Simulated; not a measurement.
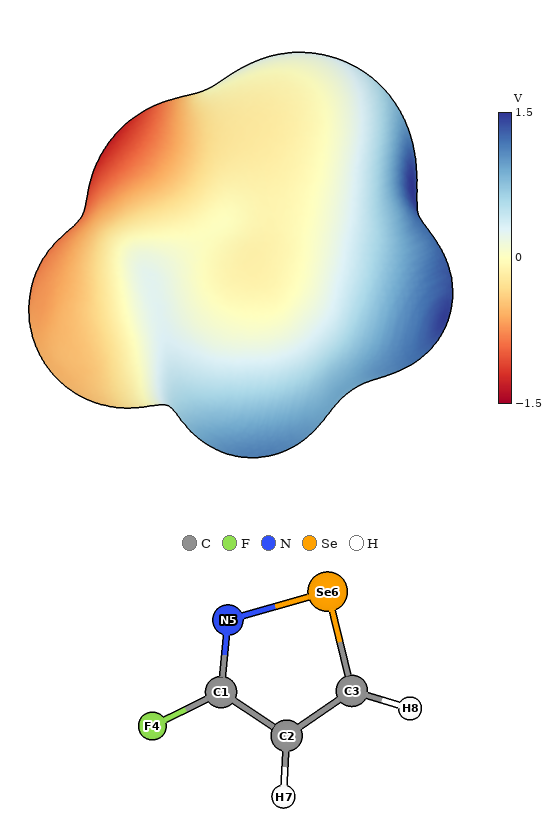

Figure. C₃H₂FNSe (SMILES Fc1cc[se]n1). The electrostatic potential painted on the density surface at 0.001 e/bohr³, seen at a tilt; red is negative and blue positive. The bare structure is drawn below in the same view.

Geometry: PBE0-D3(BJ)/def2-SVP.

All numbers below come from isolated molecule in a Gaussian basis; Kohn-Sham density functional theory, functional PBE0.

```xyz
8

C    -0.8800   -0.5642   -0.8474
C    -1.0920   -0.6016    0.5693
C    -0.1565   -1.3766    1.1858
F    -1.6924    0.1405   -1.6149
N     0.0971   -1.2114   -1.3889
Se    1.0056   -2.0602   -0.0859
H    -1.9035   -0.0706    1.0673
H    -0.0705   -1.5860    2.2525
```

### Where is the surface potential most negative and most positive?

The most negative region (about −1.4 V) lies over N5, the most positive (about +1.4 V) over C3, Se6 and H8. N5 is a likely acceptor of a hydrogen bond.

Run time: the run behind this (8 atoms in its input) took 9.3 s on 2 threads of Intel Xeon at 2.7 GHz. The command was `dft run input.yaml --threads 2 --pin off --max-ram 4350MiB --events-out events.jsonl --progress --plain --runs-dir runs`. The host was shared with other jobs. The program was a development build.
